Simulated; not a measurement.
Geometry relaxation of GeNH₃Cl

- system: GeNH₃Cl, multiplicity 2
- method: r2SCAN/def2-SVP, UKS

The geometry comes from this level: PBE0-D4/def2-TZVP. Figures and captions count atoms from 1; the log counts them from 0 in places.

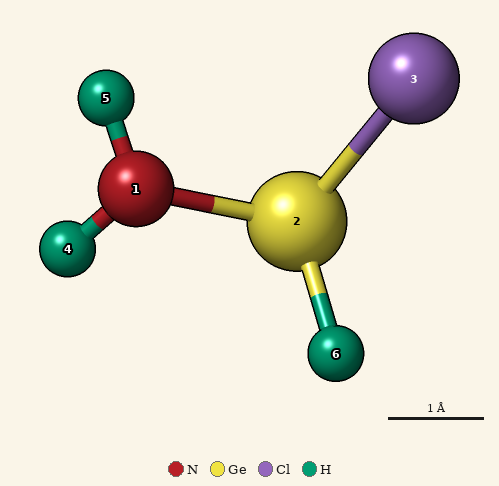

*The structure as given in the input (ball-and-stick view, seen on its broad side; atoms are numbered from 1 in the order of the input). Sticks mark near contacts.*

Bond lengths as drawn: Cl–Ge 2.17 Å, Ge–H 1.56 Å, Ge–N 1.84 Å and H–N 1.01 Å.

**Key numbers**

| quantity | value |
| --- | --- |
| outcome | converged |
| total energy | −2593.265091 hartree |
| basis functions | 79 |
| largest force | 0.009 eV/Å |
| ⟨S²⟩ | 0.754 |
| SCF solution under orbital rotations | stable |
| dipole moment | 3.08 D |
| hardware | 1 thread of AMD EPYC (Zen 3), 32 GiB of memory available, shared host |
| wall time | 29 s |
| peak memory | 0.22 GiB |

**Input**
```yaml
crystal:
  periodic: [false, false, false]
  atoms:
    - {symbol: N, position_ang: [-0.446300, 0.317900, -0.788300]}
    - {symbol: Ge, position_ang: [0.075400, -0.151000, 0.908100]}
    - {symbol: Cl, position_ang: [1.243000, -1.956900, 0.623300]}
    - {symbol: H, position_ang: [-0.984500, 1.171200, -0.861400]}
    - {symbol: H, position_ang: [-0.888700, -0.414300, -1.327200]}
    - {symbol: H, position_ang: [1.043200, 0.969100, 1.399300]}
basis:
  gaussian: {orbitals: def2-SVP}
magnetization: {spin_polarized: true, initial_magnetization: 1}
hamiltonian: {xc: r2scan}
relax: {}
```

Command:
```bash
dft run job.yaml --threads 1 --pin off --max-ram 3480MiB --events-out events.jsonl --progress --plain --runs-dir runs
```

**Output**
```
The last accepted step is kept in runs//last_step.txt (removed where the run ends without a failure and the disk answers)
Functional definition: r2SCAN
  name "r2SCAN"
  parameter k0 = 0.174
  parameter k1 = 0.065
  parameter a1 = 4.9479
  exchange = r2scan_x(k0 = k0, k1 = k1, a1 = a1)
  correlation = r2scan_c
892 factors; their error is unknown
mean field evaluation 1: about -70559.6833 eV, gradient 4.1e1 eV
mean field evaluation 2: about -70516.7441 eV, gradient 8.7e1 eV
mean field evaluation 4: about -70566.2627 eV, gradient 4.8e0 eV
mean field evaluation 8: about -70566.3900 eV, gradient 1.8e-1 eV
mean field evaluation 16: about -70566.3306 eV, gradient 2.6e-4 eV
mean field -70566.33062397 eV, -2593.2648188541 hartree, gradient 1.8e-5 eV, S^2 0.754157; 0 other end points of the search recorded, 0 dependent functions left out
the calculation of the forces begins
reference -70566.33063317 eV, -2593.2648191921 hartree; 30, 29 occupied and 49, 50 virtual orbitals, 892 factors
relax step   1: F+E_penalty+E_count = -70566.33062397 eV  Δ(F+E_penalty+E_count) = +0.000e0 eV  max|allowed force component| = 3.724e-1 eV/Å  Δτ_max = 0.0000 Å  (32 SCF iters, accepted)
these checks for a lower state are left out or cut short: starts, cluster_reference, orbital_swaps, neighbouring_geometries, increment
892 factors; their error is unknown
mean field -70566.33741759 eV, -2593.2650685151 hartree, gradient 2.6e-5 eV, S^2 0.754358; 0 other end points of the search recorded, 0 dependent functions left out
the calculation of the forces begins
reference -70566.33742678 eV, -2593.2650688529 hartree; 30, 29 occupied and 49, 50 virtual orbitals, 892 factors
relax step   2: F+E_penalty+E_count = -70566.33741759 eV  Δ(F+E_penalty+E_count) = -6.794e-3 eV  max|allowed force component| = 8.903e-2 eV/Å  Δτ_max = 0.0185 Å  (35 SCF iters, accepted)
these checks for a lower state are left out or cut short: starts, cluster_reference, orbital_swaps, neighbouring_geometries, increment
892 factors; their error is unknown
mean field evaluation 32: about -70566.3380 eV, gradient 2.6e-5 eV
mean field -70566.33797541 eV, -2593.2650890144 hartree, gradient 2.6e-5 eV, S^2 0.754387; 0 other end points of the search recorded, 0 dependent functions left out
the calculation of the forces begins
reference -70566.33798460 eV, -2593.2650893524 hartree; 30, 29 occupied and 49, 50 virtual orbitals, 892 factors
relax step   3: F+E_penalty+E_count = -70566.33797541 eV  Δ(F+E_penalty+E_count) = -5.578e-4 eV  max|allowed force component| = 1.779e-2 eV/Å  Δτ_max = 0.0069 Å  (35 SCF iters, accepted)
these checks for a lower state are left out or cut short: starts, cluster_reference, orbital_swaps, neighbouring_geometries, increment
892 factors; their error is unknown
mean field -70566.33802453 eV, -2593.2650908196 hartree, gradient 2.0e-5 eV, S^2 0.754395; 0 other end points of the search recorded, 0 dependent functions left out
the calculation of the forces begins
reference -70566.33803372 eV, -2593.2650911575 hartree; 30, 29 occupied and 49, 50 virtual orbitals, 892 factors
relax step   4: F+E_penalty+E_count = -70566.33802453 eV  Δ(F+E_penalty+E_count) = -4.912e-5 eV  max|allowed force component| = 9.154e-3 eV/Å  Δτ_max = 0.0018 Å  (27 SCF iters, accepted)
```

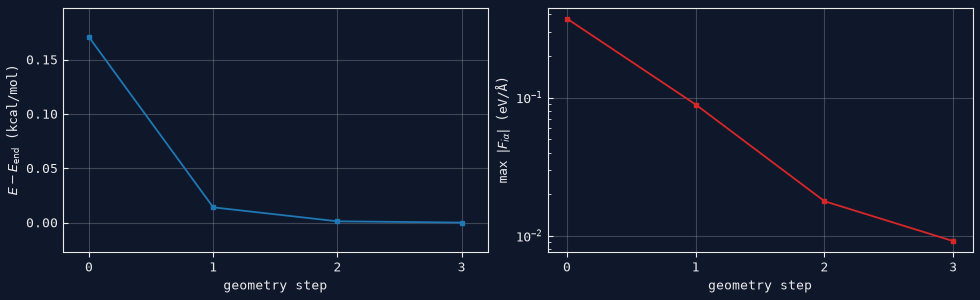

*Progress of the relaxation, step by step (the first geometry is step 0 here and step 1 in the log).*

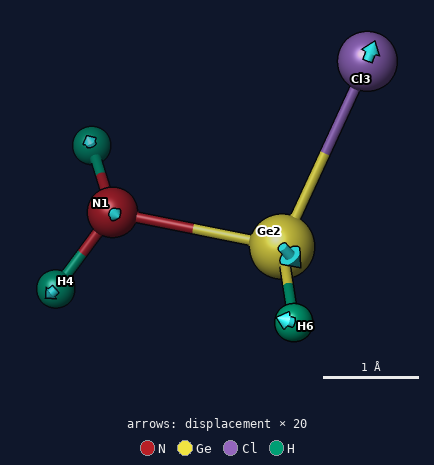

*The starting structure with the displacements as teal arrows, magnified 20 times (ball-and-stick view, seen at a tilt). The two geometries are laid on each other by the best rigid fit.*

Ge2 moves most after the best rigid fit: 0.019 Å. Largest moves by element: Ge 0.019 Å, Cl 0.012 Å, H 0.011 Å, N 0.007 Å. Distances before and after: Ge2–Cl3 2.169 → 2.189 Å, N1–H4 1.011 → 1.020 Å, N1–Ge2 1.836 → 1.842 Å. The energy falls by 0.17 kcal/mol in 3 geometry steps. The largest force component goes from 0.37 to 0.0092 eV/Å. (Atoms are counted from 1 in the order of the input.)

```
892 factors; their error is unknown
mean field -70566.33802453 eV, -2593.2650908196 hartree, gradient 2.0e-5 eV, S^2 0.754395; 1 other end points of the search recorded, 0 dependent functions left out
the calculation of the forces begins
reference -70566.33803372 eV, -2593.2650911575 hartree; 30, 29 occupied and 49, 50 virtual orbitals, 892 factors
Total energy: -70566.33803372 eV, -2593.2650911575 hartree
Atom 0 at    -0.442483     0.320029    -0.783429 Å, force     0.009154     0.002044    -0.000424 eV/Å
Atom 1 at     0.064636    -0.151058     0.923245 Å, force     0.003059    -0.003466     0.001713 eV/Å
Atom 2 at     1.248956    -1.967150     0.620855 Å, force    -0.002316     0.003251     0.001098 eV/Å
Atom 3 at    -0.989007     1.177475    -0.863562 Å, force    -0.005044    -0.005407    -0.003034 eV/Å
Atom 4 at    -0.884870    -0.416229    -1.332740 Å, force    -0.004702     0.004729     0.000371 eV/Å
Atom 5 at     1.044868     0.972933     1.389432 Å, force    -0.000151    -0.001150     0.000275 eV/Å
Dipole moment:    -0.492681     0.387197    -0.136509 e Å
```

**Trajectory as extended XYZ (Å, eV, eV/Å), 4 frames, from step=1 to step=4**
```
6
Properties=species:S:1:pos:R:3:forces:R:3 step=1 energy=-70566.33062
N    -0.4463    0.3179   -0.7883    0.3724  -0.0025   0.1461
Ge    0.0754   -0.1510    0.9081   -0.1926   0.1523   0.1982
Cl    1.2430   -1.9569    0.6233    0.1617  -0.2237  -0.0536
H    -0.9845    1.1712   -0.8614   -0.2033   0.2989  -0.0472
H    -0.8887   -0.4143   -1.3272   -0.1703  -0.2530  -0.2085
H     1.0432    0.9691    1.3993    0.0320   0.0280  -0.0352
6
Properties=species:S:1:pos:R:3:forces:R:3 step=2 energy=-70566.33742
N    -0.4434    0.3200   -0.7824    0.0890  -0.0076   0.0163
Ge    0.0623   -0.1521    0.9211    0.0025   0.0352   0.0686
Cl    1.2478   -1.9623    0.6216    0.0285  -0.0589  -0.0102
H    -0.9870    1.1767   -0.8608   -0.0634   0.0679  -0.0252
H    -0.8820   -0.4160   -1.3311   -0.0555  -0.0482  -0.0623
H     1.0446    0.9697    1.3854   -0.0011   0.0115   0.0127
6
Properties=species:S:1:pos:R:3:forces:R:3 step=3 energy=-70566.33798
N    -0.4436    0.3196   -0.7835    0.0178   0.0014   0.0022
Ge    0.0659   -0.1510    0.9226   -0.0054  -0.0103   0.0040
Cl    1.2494   -1.9683    0.6208   -0.0036   0.0119   0.0003
H    -0.9880    1.1784   -0.8639   -0.0060  -0.0123  -0.0050
H    -0.8858   -0.4167   -1.3330   -0.0055   0.0124   0.0041
H     1.0441    0.9740    1.3907    0.0027  -0.0032  -0.0056
6
Properties=species:S:1:pos:R:3:forces:R:3 step=4 energy=-70566.33803
N    -0.4425    0.3200   -0.7834    0.0092   0.0020  -0.0004
Ge    0.0646   -0.1511    0.9232    0.0031  -0.0035   0.0017
Cl    1.2490   -1.9671    0.6209   -0.0023   0.0033   0.0011
H    -0.9890    1.1775   -0.8636   -0.0050  -0.0054  -0.0030
H    -0.8849   -0.4162   -1.3327   -0.0047   0.0047   0.0004
H     1.0449    0.9729    1.3894   -0.0002  -0.0011   0.0003
```

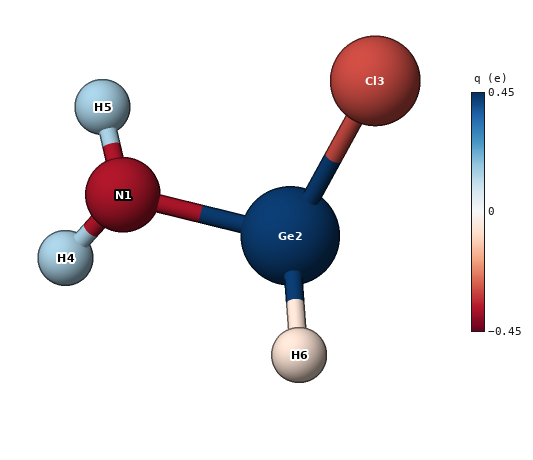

*Mulliken charges, as the colour of each atom (ball-and-stick view, seen at a tilt; atoms are numbered from 1 in the order of the input).*

By element: N −0.36, Ge +0.43, Cl −0.29 and H −0.06 to +0.15 e.
